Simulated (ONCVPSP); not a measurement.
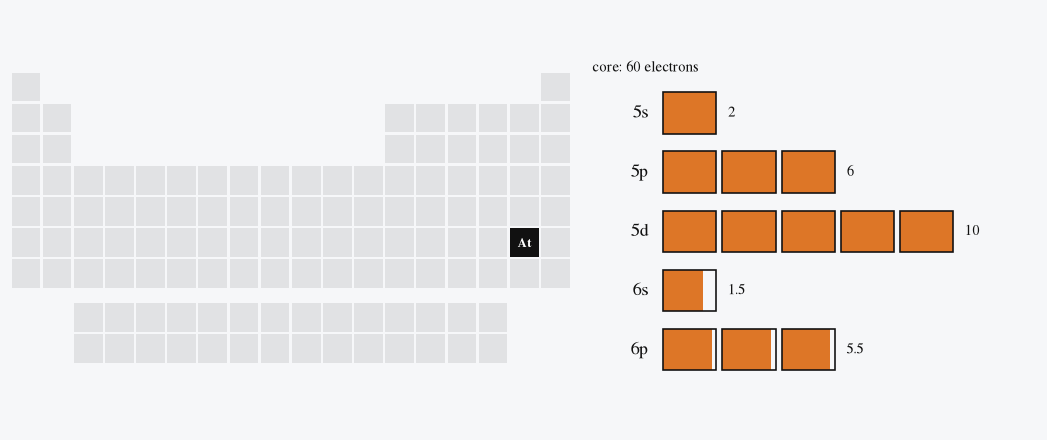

*Left, the place of astatine in the periodic table; right, the valence shells of the reference configuration: a box for each of the 2l + 1 orbitals, shaded by the share of the shell that is filled, with the electron count at the right. The shells are those of the unaltered input.*

## Run report: At, pseudopotential generation

System: astatine (At, Z = 85), core [Kr] 4d10 4f14, reference valence 5s2 5p6 5d10 6s1.5 6p5.5, valence charge 25. (This line and the method describe the unaltered input from which the odd one was made.)
Method: ONCV potential, LDA (Perdew-Wang 92), scalar-relativistic, made with ONCVPSP 4.0.1.

### Input
```
# ATOM AND REFERENCE CONFIGURATION
# atsym  z   nc   nv     iexc    psfile
  At 85.00   10    5  -001012      upf
#
#   n    l    f
    1    0    2.00
    2    0    2.00
    2    1    6.00
    3    0    2.00
    3    1    6.00
    3    2   10.00
    4    0    2.00
    4    1    6.00
    4    2   10.00
    4    3   14.00
    5    0    2.00
    5    1    6.00
    5    2   10.00
    6    0    1.50
    6    1    5.50
#
# PSEUDOPOTENTIAL AND OPTIMIZATION
# lmax
    2
#
#   l,   rc,      ep,       ncon, nbas, qcut
    0    1.50    0.00    4    8    8.80
    1    1.35    0.00    4    8    8.20
    2    1.05    0.00    5    8    9.00
#
# LOCAL POTENTIAL
# lloc, lpopt,  rc(5),   dvloc0
    5    5    0.75    3.00
#
# VANDERBILT-KLEINMAN-BYLANDER PROJECTORs
# l, nproj, debl
    0    2    3.60
    1    2    1.40
    2    2    3.30
#
# MODEL CORE CHARGE
# icmod, fcfact, rcfact
    3    4.75    1.30
#
# LOG DERIVATIVE ANALYSIS
# epsh1, epsh2, depsh
   -8.00    5.00    0.04
#
# OUTPUT GRID
# rlmax, drl
    6.00    0.01
#
# TEST CONFIGURATIONS
# ncnf
    4
# nvcnf
#   n    l    f
    5
    5    0    2.00
    5    1    6.00
    5    2   10.00
    6    0    2.00
    6    1    5.00
#
    5
    5    0    2.00
    5    1    6.00
    5    2   10.00
    6    0    2.00
    6    1    4.00
#
    5
    5    0    2.00
    5    1    6.00
    5    2   10.00
    6    0    2.00
    6    1    3.00
#
    5
    5    0    2.00
    5    1    6.00
    5    2   10.00
    6    0    1.00
    6    1    5.00
#
```

Run as:
```bash
oncvpsp.x < At.dat > At.out
```

### The program's output (extracts)
```
ONCVPSP  (Optimized Norm-Conservinng Vanderbilt PSeudopotential)
scalar-relativistic version 4.0.1

ONCVPSP  (Optimized Norm-Conservinng Vanderbilt PSeudopotential)
scalar-relativistic version 4.0.1 03/01/2019

While it is not required under the terms of the GNU GPL, it is
suggested that you cite D. R. Hamann, Phys. Rev. B 88, 085117 (2013)
in any publication utilizing these pseudopotentials.

test_data: must have 0 <= lloc <= lmax or lloc == 4
ERROR: test_data found   1 ERROR; stopping
```

### Outcome

```tsv
quantity	value
outcome	refused by the program
hardware	1 CPU thread, shared host
```

### Diagnosis

This input holds a deliberate fault: lloc set to 5. The generator stopped with the message “test_data: must have 0 <= lloc <= lmax or lloc == 4”.

Timing: the ONCVPSP run behind this lasted 0.01 s of wall time on one thread (processor not recorded).
